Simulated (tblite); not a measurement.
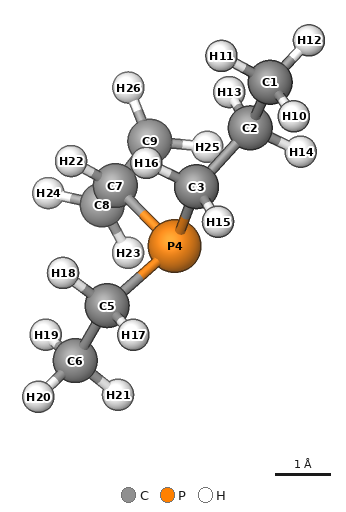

Starting structure of C8H17P. The picture is a ball-and-stick view, seen from a free direction.

Computed with tblite, GFN2-xTB geometry optimisation, gas phase.

```xyz
26

C     3.3770   -1.1988   -0.9758
C     2.1700   -0.9395   -0.0753
C     1.3668    0.2507   -0.5407
P    -0.0583    0.6476    0.5791
C    -0.7968    2.0545   -0.3375
C    -2.0584    2.5948    0.3122
C    -1.2222   -0.6988    0.1240
C    -2.3529   -0.9784    1.0754
C    -1.2061   -1.9494    0.9726
H     4.0328   -0.3305   -0.9899
H     3.0408   -1.4053   -2.0013
H     3.9370   -2.0614   -0.6171
H     1.5504   -1.8467   -0.0317
H     2.5402   -0.7780    0.9540
H     2.0005    1.1473   -0.5865
H     0.9821    0.0760   -1.5467
H    -0.0514    2.8629   -0.3923
H    -1.0206    1.7516   -1.3747
H    -2.8545    1.8520    0.3380
H    -2.4185    3.4659   -0.2332
H    -1.8664    2.9186    1.3504
H    -1.4173   -0.8199   -0.9318
H    -2.4483   -0.3986    1.9972
H    -3.3161   -1.2878    0.6420
H    -0.5355   -2.0102    1.8214
H    -1.3953   -2.8958    0.4817
```

> Where does the relaxation end?

The atom that moves furthest after the best rigid fit is H22 (0.080 Å). By element the largest moves are H 0.080 Å, P 0.079 Å, C 0.055 Å. Among the contacts that change: P4–C5 1.834 → 1.866 Å, C8–H24 1.101 → 1.080 Å, C2–C3 1.509 → 1.525 Å, C8–C9 1.506 → 1.492 Å. Among the angles between lasting bonds that change: C3–P4–C5 99.9° → 96.8°, C5–P4–C7 100.6° → 98.2°, C3–P4–C7 100.4° → 98.2°. After 34 geometry steps the energy has fallen by 0.081 eV.

Step by step:

```tsv
step	E − E(0), eV
0	0.0000
1	-0.0488
2	-0.0607
3	-0.0656
4	-0.0680
5	-0.0707
6	-0.0724
7	-0.0736
8	-0.0744
9	-0.0754
10	-0.0763
11	-0.0770
13	-0.0782
14	-0.0789
15	-0.0794
16	-0.0797
18	-0.0801
19	-0.0803
20	-0.0804
21	-0.0805
23	-0.0806
24	-0.0807
25	-0.0808
26	-0.0809
28	-0.0810
29	-0.0810
30	-0.0811
31	-0.0811
33	-0.0812
34	-0.0812
```

Final geometry:

```xyz
26

C     3.3560   -1.1988   -0.9773
C     2.1600   -0.9427   -0.0684
C     1.3465    0.2592   -0.5376
P    -0.0304    0.6629    0.6511
C    -0.7857    2.0478   -0.3455
C    -2.0545    2.5817    0.3056
C    -1.1964   -0.6739    0.1659
C    -2.3535   -0.9831    1.0726
C    -1.2148   -1.9413    0.9722
H     4.0139   -0.3321   -0.9942
H     3.0260   -1.3961   -1.9952
H     3.9268   -2.0567   -0.6294
H     1.5209   -1.8280   -0.0471
H     2.5077   -0.7623    0.9515
H     1.9930    1.1405   -0.5924
H     0.9358    0.0781   -1.5361
H    -0.0361    2.8422   -0.4041
H    -0.9920    1.6987   -1.3621
H    -2.8242    1.8136    0.3318
H    -2.4397    3.4375   -0.2467
H    -1.8518    2.8949    1.3276
H    -1.3666   -0.7644   -0.9043
H    -2.4506   -0.4113    1.9841
H    -3.2985   -1.2520    0.6229
H    -0.5440   -2.0156    1.8159
H    -1.3686   -2.8761    0.4527
```

After the run, drawn alike:

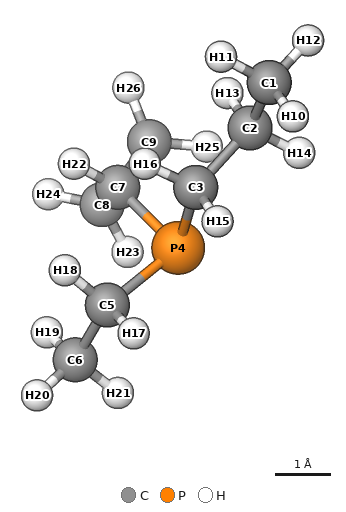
